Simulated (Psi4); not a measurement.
# CoF3 (SMILES [F][Co]([F])[F]), step by step

Aim: a geometry optimisation (USVWN-RPA/6-31G**), then the harmonic vibrations, then the energy (USCS-MP2/aug-cc-pVDZ) of CoF3. 

The results are computed with Psi4 1.11.

## Step 1: The molecule

CoF3 has 4 atoms, charge 0, and is taken as a quintet. As SMILES, `[F][Co]([F])[F]`. The shape comes from GFN2-xTB, which is rough for such elements, and wasn't checked as a minimum. The run starts from this shape.

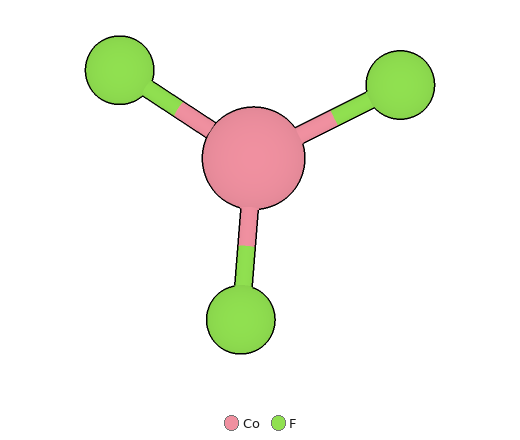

Viewed from a chosen angle; cobalt pink, fluorine green.

## Step 2: A structure relaxation at USVWN-RPA/6-31G(d,p) (density fitting, Cartesian functions) (run 1)

The input, cof3.in:

```
memory 1600 MB

molecule molecule1 {
  0 5
  Co     0.000380    -0.000530    -0.000070
  F      1.728810    -0.026860     0.013090
  F     -0.840310     1.510340    -0.017190
  F     -0.888880    -1.482950     0.004170
  symmetry c1
}

set basis 6-31G**
set reference uks
set geom_maxiter 60

result, w = opt("svwn", return_wfn=True)
```

Command:

```
$ psi4 -n 1 cof3.in cof3.out
```

cof3.out:

```text
Psi4 1.11 release

gradient() will perform analytic gradient computation.

   => Loading Basis Set <=

    Name: 6-31G**
    Role: ORBITAL
    Keyword: BASIS

         ---------------------------------------------------------
                                   SCF
                              UKS Reference
                        1 Threads,   1525 MiB Core
         ---------------------------------------------------------

  ==> Geometry <==

    Molecular point group: c1
    Full point group: C1

    Geometry (in Angstrom), charge = 0, multiplicity = 5:

       Center              X                  Y                   Z               Mass
    ------------   -----------------  -----------------  -----------------  -----------------
         CO           0.000249098339    -0.000347426631    -0.000045886536    58.933194290000
         F            1.728679098339    -0.026677426631     0.013114113464    18.998403162730
         F           -0.840440901661     1.510522573369    -0.017165886536    18.998403162730
         F           -0.889010901661    -1.482767426631     0.004194113464    18.998403162730

  Running in c1 symmetry.

  Rotational constants: A =      0.19806  B =      0.19778  C =      0.09896 [cm^-1]
  Rotational constants: A =   5937.54131  B =   5929.37768  C =   2966.72835 [MHz]
  Nuclear repulsion =  266.083739037114640

  Charge       = 0
  Multiplicity = 5
  Electrons    = 54
  Nalpha       = 29
  Nbeta        = 25

  ==> Algorithm <==

  SCF Algorithm Type is DF.
  DIIS enabled.
  MOM disabled.
  Fractional occupation disabled.
  Guess Type is SAD.
  Energy threshold   = 1.00e-08
  Density threshold  = 1.00e-08
  Integral threshold = 1.00e-12

  ==> Primary Basis <==

  Basis Set: 6-31G**
    Blend: 6-31G**
    Number of shells: 30
    Number of basis functions: 84
    Number of Cartesian functions: 84
    Spherical Harmonics?: false
    Max angular momentum: 3

  ==> DFT Potential <==

   => LibXC <=

    Version 7.1.2

   => Composite Functional: SVWN <=

    Slater exchange
    Vosko, Wilk & Nusair (VWN5_RPA)

    Deriv               =              1
    GGA                 =          FALSE
    Meta                =          FALSE

    Exchange Hybrid     =          FALSE
    MP2 Hybrid          =          FALSE

   => Exchange Functionals <=

    1.0000         XC_LDA_X

   => Correlation Functionals <=

    1.0000   XC_LDA_C_VWN_RPA

   => LibXC Density Thresholds  <==

    XC_LDA_C_VWN_RPA:  1.00E-15
    XC_LDA_X:  1.00E-15

   => Molecular Quadrature <=

    Radial Scheme          =       TREUTLER
    Pruning Scheme         =           NONE
    Nuclear Scheme         =       TREUTLER

    Blocking Scheme        =         OCTREE
    BS radius alpha        =              1
    Pruning alpha          =              1
    Radial Points          =             75
    Spherical Points       =            302
    Total Points           =          87869
    Total Blocks           =            723
    Max Points             =            256
    Max Functions          =             82
    Weights Tolerance      =       1.00E-15

   => Loading Basis Set <=

    Name: (6-31G** AUX)
    Role: JKFIT
    Keyword: DF_BASIS_SCF

  ==> Integral Setup <==

  DFHelper Memory: AOs need 0.040 GiB; user supplied 1.076 GiB.
  SCF_SUBTYPE=INCORE selected. In-core MEM_DF algorithm will be used.
  Using in-core AOs.

  ==> MemDFJK: Density-Fitted J/K Matrices <==

    J tasked:                   Yes
    K tasked:                    No
    wK tasked:                   No
    Memory [MiB]:              1101
    Algorithm:                 Core
    Schwarz Cutoff:           1E-12
    Mask sparsity (%):       1.1905
    Fitting Condition:        1E-10

   => Auxiliary Basis Set <=

  Basis Set: (6-31G** AUX)
    Blend: CC-PVDZ-JKFIT + DEF2-UNIVERSAL-JKFIT
    Number of shells: 130
    Number of basis functions: 620
    Number of Cartesian functions: 620
    Spherical Harmonics?: false
    Max angular momentum: 6

  Cached 100.0% of DFT collocation blocks in 0.042 [GiB].

  Minimum eigenvalue in the overlap matrix is 1.5061580312E-03.
  Reciprocal condition number of the overlap matrix is 3.0865413158E-04.
    Using symmetric orthogonalization.

  ==> Pre-Iterations <==

  SCF Guess: Superposition of Atomic Densities via on-the-fly atomic UHF (no occupation information).

   -------------------------
    Irrep   Nso     Nmo
   -------------------------
     A         84      84
   -------------------------
    Total      84      84
   -------------------------

  ==> Iterations <==

                           Total Energy        Delta E     RMS |[F,P]|

[... 8 lines left out ...]
   @DF-UKS iter   8: -1678.78683534218294   -2.63248e-02   4.84150e-03 ADIIS/DIIS
[... 21 lines left out ...]
   @S^2 Observed:                6.007276888E+00
[... 83 lines left out ...]
 Dipole Z            :         -0.0002287            0.0000796           -0.0001491
[... 259 lines left out ...]
   @DF-UKS iter   6: -1678.84438560987610   -2.15371e-07   4.90685e-06 DIIS
[... 31 lines left out ...]
    One-Electron Energy =               -2874.1252645551385285
[... 194 lines left out ...]
    Weights Tolerance      =       1.00E-15
[... 41 lines left out ...]
   @S^2 Expected:                6.000000000E+00
[... 46 lines left out ...]
 Dipole Y            :          0.0002018           -0.0003146           -0.0001129
[... 191 lines left out ...]
   @DF-UKS iter   5: -1678.84432419600535   -1.14401e-07   3.94531e-07 DIIS
[... 31 lines left out ...]
    One-Electron Energy =               -2874.4367394928731301
[... 194 lines left out ...]
    Weights Tolerance      =       1.00E-15
[... 41 lines left out ...]
   @S^2 Expected:                6.000000000E+00
[... 46 lines left out ...]
 Dipole Y            :          0.0085550           -0.0017355            0.0068195
[... 191 lines left out ...]
   @DF-UKS iter   5: -1678.84425965661853   -7.10422e-07   1.37983e-06 DIIS
[... 31 lines left out ...]
    One-Electron Energy =               -2874.3072858179557443
[... 194 lines left out ...]
    Weights Tolerance      =       1.00E-15
[... 41 lines left out ...]
   @Spin Contamination Metric:   7.603125019E-03
[... 46 lines left out ...]
 Dipole X            :          0.0002327           -0.0005297           -0.0002970
[... 191 lines left out ...]
   @DF-UKS iter   4: -1678.84425595749144   -5.87644e-06   3.17304e-05 DIIS
[... 28 lines left out ...]
  @DF-UKS Final Energy: -1678.84425829456200
[... 130 lines left out ...]
	   Step    Total Energy     Delta E     Max Force     RMS Force      Max Disp      RMS Disp
[... 100 lines left out ...]
  Energy and wave function converged.
[... 31 lines left out ...]
    Total Energy =                      -1678.8443182429070930
[... 214 lines left out ...]
   @DF-UKS iter   3: -1678.84428435457949   -3.29340e-06   3.92895e-05 DIIS
[... 22 lines left out ...]
    Final Occupation by Irrep:
[... 132 lines left out ...]
	Measures of convergence in internal coordinates in au.
[... 112 lines left out ...]
   @Spin Contamination Metric:   7.582741697E-03
[... 46 lines left out ...]
 Dipole X            :          0.0016951           -0.0006453            0.0010498
[... 202 lines left out ...]
   @DF-UKS iter   4: -1678.84430513861548   -1.99597e-07   3.52233e-06 DIIS
[... 31 lines left out ...]
    Nuclear Repulsion Energy =            272.2975186798145160
[... 173 lines left out ...]
	                                 ==> Convergence Check <==
[... 105 lines left out ...]
   @DF-UKS iter   8: -1678.84428404955815   -1.36424e-12   9.76101e-09 DIIS
[... 31 lines left out ...]
    VV10 Nonlocal Energy =                  0.0000000000000000
[... 214 lines left out ...]
   @DF-UKS iter   2: -1678.84430945582471    6.04926e-06   5.33919e-05 DIIS
[... 22 lines left out ...]
    Final Occupation by Irrep:
[... 132 lines left out ...]
	Measures of convergence in internal coordinates in au.
[... 104 lines left out ...]
   @DF-UKS iter   9: -1678.84430130843725   -1.81899e-12   2.53471e-09 DIIS
[... 31 lines left out ...]
    VV10 Nonlocal Energy =                  0.0000000000000000
[... 214 lines left out ...]
   @DF-UKS iter   2: -1678.84429212178975    7.64121e-08   6.31435e-06 DIIS
[... 31 lines left out ...]
    One-Electron Energy =               -2874.2236660223793479
[... 194 lines left out ...]
    Weights Tolerance      =       1.00E-15
[... 41 lines left out ...]
   @S   Observed:                2.000000000E+00
[... 132 lines left out ...]
	                                 ==> Convergence Check <==
[... 105 lines left out ...]
  Energy and wave function converged.
[... 31 lines left out ...]
    Total Energy =                      -1678.8442822715092007
[... 214 lines left out ...]
   @DF-UKS iter   3: -1678.84427331419465   -5.69573e-07   1.91488e-06 DIIS
[... 31 lines left out ...]
    One-Electron Energy =               -2874.2082611962241572
[... 194 lines left out ...]
    Weights Tolerance      =       1.00E-15
[... 41 lines left out ...]
   @S   Observed:                2.000000000E+00
[... 30 lines left out ...]
    Beta Virtual:

      26A     -0.250309    27A     -0.250056    28A     -0.209315
      29A     -0.208613    30A     -0.047745    31A     -0.012365
      32A      0.036306    33A      0.036787    34A      0.143441
[... 16 lines of this table left out ...]
      83A      3.878291    84A     25.845400

    Final Occupation by Irrep:
              A
    DOCC [    25 ]
    SOCC [     4 ]
    NA   [    29 ]
    NB   [    25 ]

  @DF-UKS Final Energy: -1678.84426667224284

   => Energetics <=

    Nuclear Repulsion Energy =            272.2711468089266873
    One-Electron Energy =               -2874.2288797894880190
    Two-Electron Energy =                1010.4297608313834189
    DFT Exchange-Correlation Energy =     -87.3162945230646557
    Empirical Dispersion Energy =           0.0000000000000000
    VV10 Nonlocal Energy =                  0.0000000000000000
    Total Energy =                      -1678.8442666722428385

  UHF NO Occupations:
  HONO-2 :   27  A 1.0000000
  HONO-1 :   28  A 1.0000000
  HONO-0 :   29  A 1.0000000
  LUNO+0 :   30  A 0.0026880
  LUNO+1 :   31  A 0.0002344
  LUNO+2 :   32  A 0.0002336
  LUNO+3 :   33  A 0.0001575

Computation Completed

Properties will be evaluated at   0.000000,   0.000000,   0.000000 [a0]

Properties computed using the SCF density matrix

 Multipole Moments:

 ------------------------------------------------------------------------------------
     Multipole            Electronic (a.u.)      Nuclear  (a.u.)        Total (a.u.)
 ------------------------------------------------------------------------------------

 L = 1.  Multiply by 2.5417464519 to convert [e a0] to [Debye]
 Dipole X            :          0.0117550           -0.0043189            0.0074362
 Dipole Y            :          0.0016932           -0.0004166            0.0012766
 Dipole Z            :         -0.0026769            0.0009458           -0.0017311
 Magnitude           :                                                    0.0077410

 ------------------------------------------------------------------------------------

	total time  =          1 seconds =       0.02 minutes

         ------------------------------------------------------------
                                   SCF GRAD
         ------------------------------------------------------------

  ==> Geometry <==

    Molecular point group: c1
    Full point group: C1

    Geometry (in Angstrom), charge = 0, multiplicity = 5:

       Center              X                  Y                   Z               Mass
    ------------   -----------------  -----------------  -----------------  -----------------
         CO           0.002489406113     0.000240134200    -0.000545181135    58.933194290000
         F            1.691616346362    -0.027333002070     0.013371371007    18.998403162730
         F           -0.826532014339     1.471972003288    -0.016247586753    18.998403162730
         F           -0.872806489136    -1.445383899374     0.004567371867    18.998403162730

  Nuclear repulsion =  272.271146808926687

   => Molecular Quadrature <=

    Radial Scheme          =       TREUTLER
    Pruning Scheme         =           NONE
    Nuclear Scheme         =       TREUTLER

    Blocking Scheme        =         OCTREE
    BS radius alpha        =              1
    Pruning alpha          =              1
    Radial Points          =             75
    Spherical Points       =            302
    Total Points           =          87829
    Total Blocks           =            728
    Max Points             =            255
    Max Functions          =             83
    Weights Tolerance      =       1.00E-15

  -Total Gradient:
     Atom            X                  Y                   Z
    ------   -----------------  -----------------  -----------------
       1        0.000362332950     0.000389975161    -0.000056522122
       2        0.000046474150    -0.000097285780     0.000015743030
       3       -0.000010929317     0.000058295909     0.000018613247
       4       -0.000227159074     0.000000083718     0.000015997894

	total time  =          0 seconds =       0.00 minutes

    			-----------------------------------------

    			 OPTKING 3.0: for geometry optimizations

    			        with contributions from

    			-----------------------------------------

	                            ===> Fragment 1 <==

	 Z (Atomic Numbers)          Masses                          Geom
	      27.000000            58.933194          0.00470430  0.00045379 -0.00103024
	       9.000000            18.998403          3.19669160 -0.05165189  0.02526823
	       9.000000            18.998403         -1.56191914  2.78162395 -0.03070349
	       9.000000            18.998403         -1.64936522 -2.73137972  0.00863108

	 - Coordinate -           - BOHR/RAD -       - ANG/DEG -
	 R(1,2)           =         3.192521           1.689409
	 R(1,3)           =         3.192193           1.689236
	 R(1,4)           =         3.193580           1.689970
[... 5 lines of this table left out ...]
	 O(4,1,2,3)       =         0.002036           0.116670

	        --- Internal Coordinate Step in ANG or DEG, aJ/ANG or AJ/DEG ---
	-------------------------------------------------------------------------------
	           Coordinate      Previous         Force          Change          New
	           ----------      --------        ------          ------        ------
	               R(1,2)       1.68941       -0.00006        0.00003       1.68944
	               R(1,3)       1.68924       -0.00001        0.00007       1.68930
	               R(1,4)       1.68997       -0.00177       -0.00021       1.68976
[... 5 lines of this table left out ...]
	           O(4,1,2,3)       0.11667       -0.00000       -0.00319       0.11348
	-------------------------------------------------------------------------------

	                                 ==> Convergence Check <==

	Measures of convergence in internal coordinates in au.

	Criteria marked as inactive (o), active & met (*), and active & unmet ( ).

	----------------------------------------------------------------------------------------------
	   Step    Total Energy     Delta E     Max Force     RMS Force      Max Disp      RMS Disp
	----------------------------------------------------------------------------------------------
	  Convergence Criteria     1.00e-06 *    3.00e-04 *             o    1.20e-03 *             o
	----------------------------------------------------------------------------------------------
	    27   -1678.84426667    6.65e-06      2.62e-04 *    1.43e-04 o    6.70e-04 *    3.33e-04 o  ~
	----------------------------------------------------------------------------------------------

Next Geometry in Ang
	Fragment 1 (Ang)

	   Co   0.0022157877   0.0000733504  -0.0005228307
	    F   1.6913802037  -0.0272068544   0.0133610482
	    F  -0.8262169559   1.4722143685  -0.0162547006
	    F  -0.8726117866  -1.4455856285   0.0045624581

    Final optimized geometry and variables:
    Molecular point group: c1
    Full point group: C1

    Geometry (in Angstrom), charge = 0, multiplicity = 5:

    CO           0.002489406113     0.000240134200    -0.000545181135
    F            1.691616346362    -0.027333002070     0.013371371007
    F           -0.826532014339     1.471972003288    -0.016247586753
    F           -0.872806489136    -1.445383899374     0.004567371867

    Psi4 run time: 0:00:58.51

[set-up sections that repeat, and orbital energies of the middle runs, are left out above]
```

On the terminal:

```text
Optimizer: Optimization complete!
```

It took 59 s on 1 thread of Intel Xeon 6975P-C (Granite Rapids), shared host; peak memory 0.35 GiB.

Step by step:

| step | energy from the first frame kept (eV) | largest force (eV/Å) |
| --- | --- | --- |
| 0 | 0.0000 | 1.2866 |
| 2 | -0.0795 | 0.0428 |
| 4 | -0.0758 | 0.1577 |
| 6 | -0.0779 | 0.1561 |
| 8 | -0.0768 | 0.0432 |
| 10 | -0.0762 | 0.0445 |
| 12 | -0.0759 | 0.0976 |
| 14 | -0.0759 | 0.2208 |
| 16 | -0.0750 | 0.1741 |
| 18 | -0.0751 | 0.1398 |
| 20 | -0.0767 | 0.0739 |
| 22 | -0.0761 | 0.0516 |
| 24 | -0.0758 | 0.0489 |
| 26 | -0.0754 | 0.0275 |

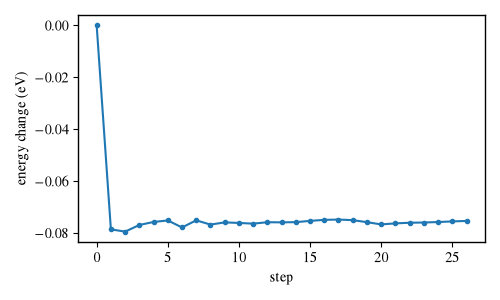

Energy along the run.

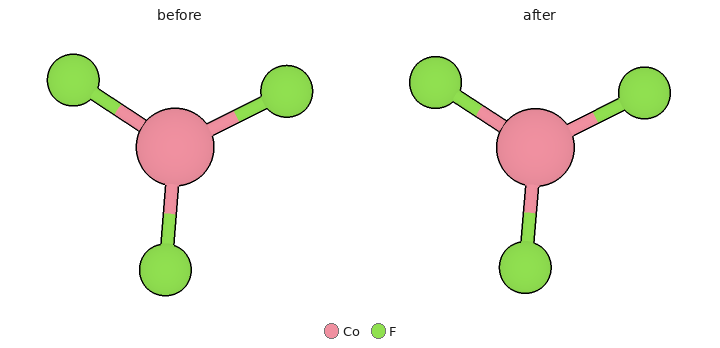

Before and after, at one scale.

After the run. Bond lengths: Co1–F2 1.689 Å, Co1–F3 1.689 Å, Co1–F4 1.690 Å. Angles: F2–Co1–F3 120.3°, F2–Co1–F4 120.3°, F3–Co1–F4 119.4°.

(Part 1 of 2 ends here.)
